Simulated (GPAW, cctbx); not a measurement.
# Convergence of structure factors with the cutoff: CrIr₃

CrIr₃, cubic, space group Pm3̄m (No. 221), a = 3.815 Å. Three structure factors of the conventional cell, by PBE in GPAW, with cutoffs from 250 eV to 750 eV on a 6 × 6 × 6 mesh. The geometry is the one relaxed with PBE.

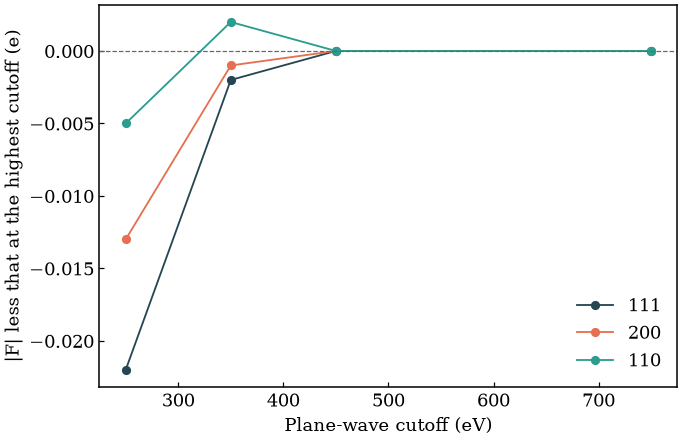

At 250 eV the worst of the three is off by 0.022 e from the last run. From 350 eV on, all three stay within 0.005 e of it. Bonding changes these structure factors by 0.52, 0.51 and 0.22 e, so even the coarsest run gives the change well.

Unless a measurement is named, the values are calculated.

Run times and hardware (CrIr3), on shared hosts:

| program | run | level | atoms | k-mesh | cutoff | hardware | runs | wall time |
| --- | --- | --- | --- | --- | --- | --- | --- | --- |
| GPAW | SCF and density | PBE, spin-polarised | 4 | 6×6×6 | 450 eV | 4 MPI ranks of Arm Neoverse N1 | 1 | 30 s |
| cctbx | structure factors | – | – | – | – | 1 thread of Arm Neoverse N1 | 4 | 0.4 to 0.44 s each |
| GPAW | SCF and density | PBE, spin-polarised | 4 | 6×6×6 | 250 eV | 4 MPI ranks of Arm Neoverse N1 | 1 | 18 s |
| GPAW | SCF and density | PBE, spin-polarised | 4 | 6×6×6 | 350 eV | 4 MPI ranks of Arm Neoverse N1 | 1 | 30 s |
| GPAW | SCF and density | PBE, spin-polarised | 4 | 6×6×6 | 750 eV | 4 MPI ranks of Arm Neoverse N1 | 1 | 55 s |

Each time is that of one step. Some steps read the files of earlier runs, which need not all be listed here.
